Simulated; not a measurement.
# The potential across four layers of Ga₂S₂

Four layers of Ga₂S₂ between vacuum on both sides (PBEsol-D3(BJ), 18 × 18 k-points in the plane). The curve is the electrostatic potential energy of an electron, averaged over planes parallel to the surface; zero is the valence edge.

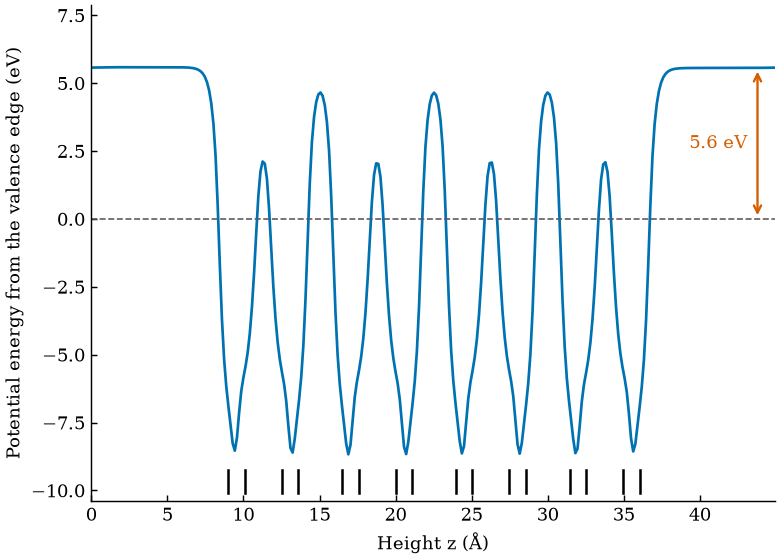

Away from the layers the potential is flat, and its height above the valence edge is the ionisation energy: 5.6 eV on both faces. The ticks at the foot mark the 16 atomic layers, 27.1 Å from the first to the last. Near the atoms the curve depends on how their cores are smoothed; only its flat parts count here. PBEsol puts the valence edge too high as a rule, so measured ionisation energies tend to be larger. Whether such a sheet can be made isn't tested here.

Unless a measurement is named, the values are calculated.

Cost of the run (SCF, bands and DOS, PBEsol-D3(BJ), GaS, 16 atoms, k-mesh 18×18×1, cutoff 420 eV): 72 s of wall time on 8 threads of Arm Neoverse V2, shared host.
